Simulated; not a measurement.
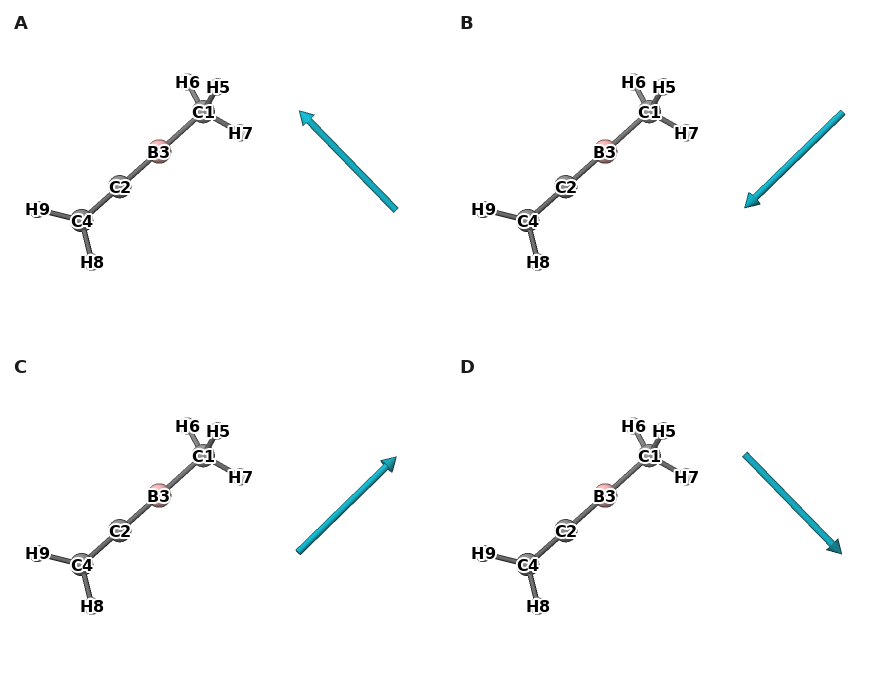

The same molecule four times, each with an arrow. Computed geometry: PBE-D4/def2-SVP optimisation. No frequency run is at hand to confirm it as a minimum. Properties computed with RKS PBE-D4/def2-SVP.

**Which arrow points along the dipole moment, from the negative to the positive end?**

C. The dipole moment is 0.70 D; it points from the side of H8, H9 to the side of H5, H6, H7 (the outermost atoms at the two ends).

Run time: the run behind this (9 atoms in its input) needed 9 s (wall time) on 2 threads of Arm Neoverse V2. The host was shared with other jobs. The program was a development build.
